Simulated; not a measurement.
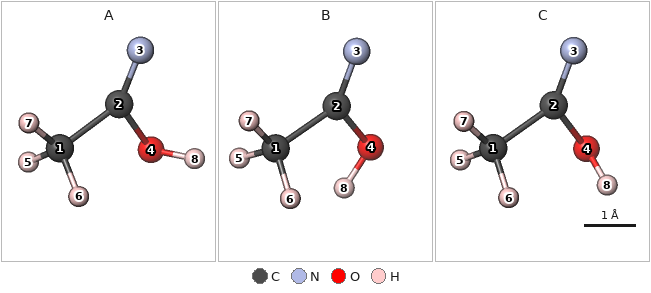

3 geometries from a converged minimum-energy path of C2H4NO (charge −1), shuffled. A ball-and-stick model, seen at a tilt.

Level of theory: RKS PBE0-D4/cc-pVDZ. Set-up: 7 movable images; climbing image; force threshold 0.05 eV/Å; iteration limit 60; starting path through a guess of the saddle point.

Q: One of them is the converged climbing image. Which?

A: C. In order along the path, whose images run from 0 to 8: A (image 3, +7.5 kcal/mol), C (image 5, +10.0 kcal/mol), B (image 8, +8.7 kcal/mol). The motion is a rotation about the C2–O4 bond by about 180°. No bond forms or breaks between the ends. Bond angles that change up to the highest image, for instance: C2–O4–H8 96.0° → 102.3°.

The run took roughly 110 core-seconds on a shared host.
